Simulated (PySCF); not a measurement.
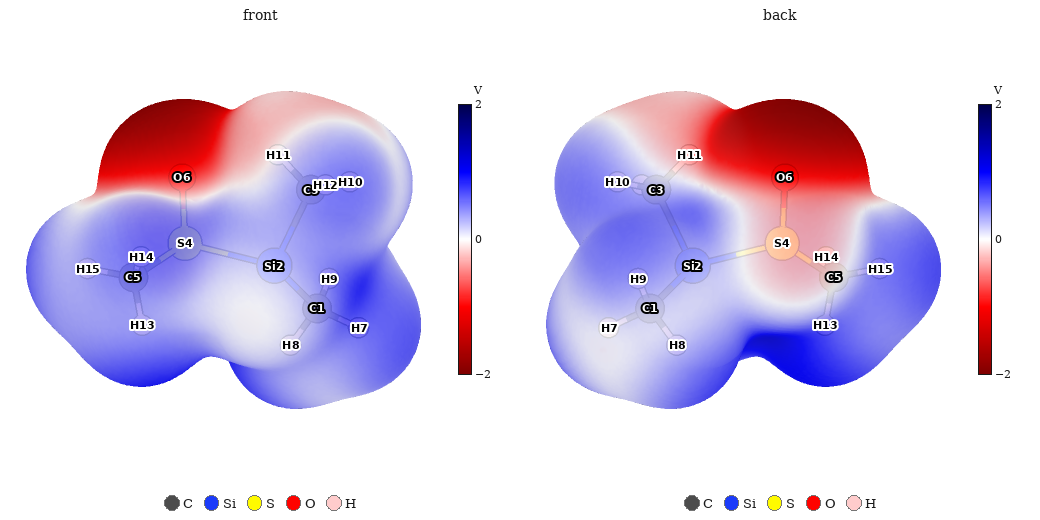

Figure 1: C3H9OSSi (doublet). The molecular electrostatic potential painted on the density surface at 0.001 e/bohr³, seen from the front and from behind; red is negative and blue positive.

Geometry: GFN2-xTB.

Computed with UKS B3LYP, pcH-1 on C H O S Si, non-relativistic, mean-field spin-orbit, GIAO in PySCF 2.14.0, density-fitted response routines.

The calculation's input:

```
{"job": {"kind": "epr", "basis": "pcH-1"}, "charge": 0, "multiplicity": 2}
C     -1.831072    -0.930115    -0.888066
Si    -0.445329     0.330705    -0.519559
C     -1.054931     1.703364     0.652981
S      1.026324    -0.921418     0.729651
C      2.534558    -0.653325    -0.298541
O      1.178864    -0.049735     1.918607
H     -2.549504    -0.525375    -1.594113
H     -1.437154    -1.850792    -1.310371
H     -2.370237    -1.187218     0.022949
H     -2.088701     1.543758     0.953099
H     -0.435655     1.680173     1.548107
H     -0.980171     2.696667     0.220308
H      2.351729    -1.088081    -1.274570
H      2.730567     0.410441    -0.373820
H      3.366298    -1.151059     0.191429
```

Launched as:

```sh
OMP_NUM_THREADS=1 python probes_run.py task.json out
```

> Which sites attract a positive test charge, and which a negative one?

A positive charge is drawn to the negative regions and a negative charge to the positive ones. The most negative region (about −1.9 V, or −44 kcal/mol for a unit charge) lies over O6, the most positive (about +1.2 V, or +28 kcal/mol for a unit charge) over Si2, S4 and H13. O6 is a likely acceptor of a hydrogen bond.

The PySCF run behind this (15 atoms in its input) took 2.4 min (wall time) on one thread of AMD EPYC, with a peak memory of 0.92 GiB. The host was shared with other jobs.
